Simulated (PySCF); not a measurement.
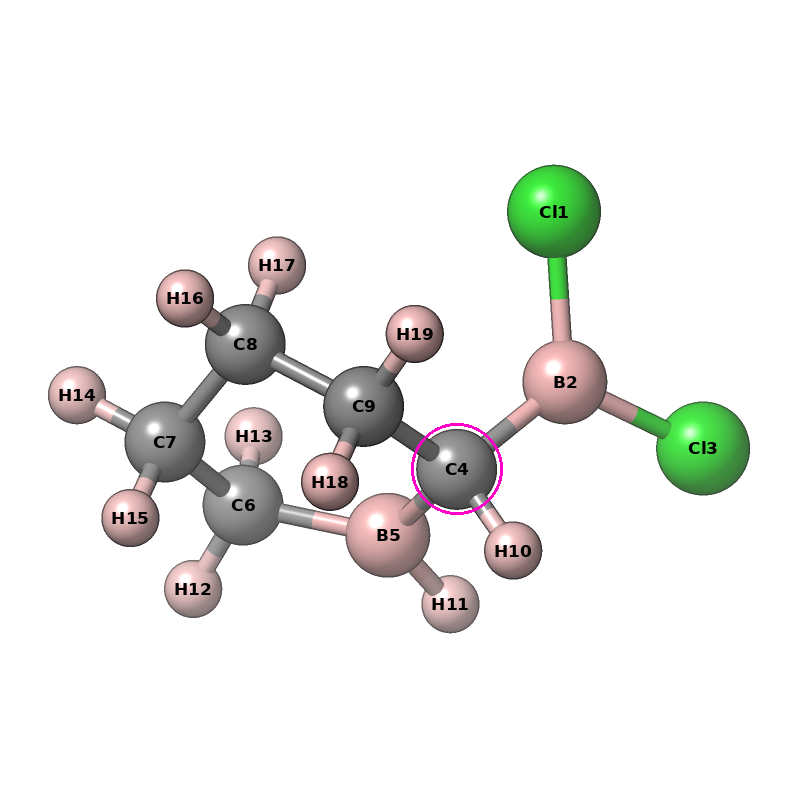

Atoms fade into the background with distance from the viewer. Circles mark the stereogenic atoms. The computed structure is the end point of a PBE0-D3(BJ)/def2-SVP optimisation. No frequency run is at hand to confirm it as a minimum.

**Give the R/S and E/Z labels.**

C4: S (priorities C9 > B2 > B5 > H10).

**Write the isomeric SMILES.**

ClB(Cl)[C@@H]1BCCCC1

Cost: the PBE0-D3(BJ)/def2-SVP geometry optimisation behind this (19 atoms in its input) took 3.1 min of wall time on one thread of Arm Neoverse N1, with a peak memory of 0.86 GiB. The host was shared, so the time is rough.
